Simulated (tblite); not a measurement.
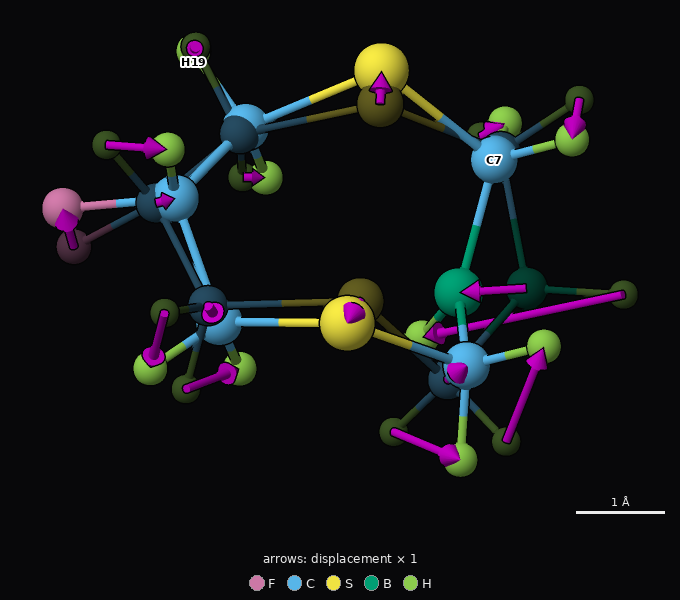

A relaxation of C$_{5}$H$_{10}$BFS$_{2}$. The starting structure is drawn faded, the final one solid; purple arrows show the displacements, at their true length. The two geometries are superimposed by the best rigid fit.

The picture is a ball-and-stick view, seen at a tilt.

All numbers below come from GFN2-xTB geometry optimisation, gas phase (tblite 0.8.0). 

> Which element moves most?

Hydrogen: up to 2.78 Å, against 0.78 Å for boron.

> Describe the change and its energy.

The energy falls by 49.4 kcal/mol in 184 geometry steps. An H atom moves most after the best rigid fit: 2.78 Å. Largest moves by element: H 2.78 Å, B 0.78 Å, F 0.63 Å, C 0.55 Å, S 0.51 Å. Some distances before and after: S–S 2.541 → 3.366 Å, C–S 1.771 → 1.825 Å, C–S 1.808 → 1.846 Å, C–H 1.129 → 1.092 Å. Bond angles that change, for instance: C–B–H 107.4° → 119.3°, C–S–C 114.6° → 103.1°, C–S–C 112.8° → 102.9°. Among other motions, torsion angles change about C–S by about 70°, C–C by about 55°, C–S by about 35°.

The GFN2-xTB geometry optimisation behind this (19 atoms in its input) took 1.4 s on one thread of Arm Neoverse V2, with a peak memory of 0.18 GiB. The host was shared, so the time is rough.
